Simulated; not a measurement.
# A thicker film of SrTe (001) from two thinner ones

In a field along its normal an insulating film takes a dipole p. Written as a length, p/(ε₀AE), it should grow by 1 − 1/ε for each ångström added.

How it was computed: unnamed code, plane waves with PAW datasets (the program's set soft_2), PBEsol; rocksalt films relaxed at a bulk in-plane lattice constant near the measured one, then held in weak fields of both signs with a dipole correction (A is the cell's area, E the outer field).

| run | distance between the outer atoms (Å) | p/(ε₀AE) (Å) |
| --- | --- | --- |
| 3 units | 6.681 | 8.833 |
| 5 units | 13.291 | 14.351 |
| 8 units | 23.185 | ? |

Q: Estimate the withheld value from the rows shown.

Two rows fix a line: slope = (14.351 − 8.833) / (13.291 − 6.681) = 0.8348, intercept 3.2557. That slope means ε = 1/(1 − 0.8348) = 6.05. At 23.185 it gives 0.8348 × 23.185 + 3.2557 = 22.611 Å, beyond the rows fitted. Rounding of the rows alone allows about ±0.004 Å there; two rows can't show whether the line holds.

The run itself gives 22.640 Å: a miss of +0.029 Å, or 0.1 % of the value. The length is met to within 1 %, though ε is more sensitive than the length: the two thickest films give ε = 6.16.

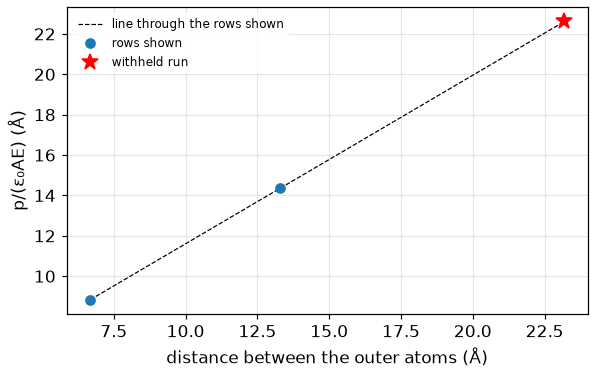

The fit and the withheld run.

**Limits.** This is the electronic response alone. A unit is one step of the cut along the normal (a plane, a pair of planes or a cell), and the layers relax along it, away from their bulk spacing where the functional's lattice constant differs from the one held.

Wall times in the study that this comes from, which may hold more runs than are used here (PBEsol, SrTe, k-mesh 6×6×1, cutoff 420 eV), all on 4 threads of Arm Neoverse V1, shared host:

| run | atoms | runs | wall time |
| --- | --- | --- | --- |
| relaxation of atoms | 6 | 3 | 22 to 31 s each |
| SCF | 6 | 2 | 10 s each |
| relaxation of atoms | 10 | 3 | 46 to 91 s each |
| SCF | 10 | 2 | 26 s each |
| relaxation of atoms and DOS | 16 | 1 | 4 min |
| SCF | 16 | 2 | 69 s each |
| relaxation of atoms | 16 | 2 | 2 min each |
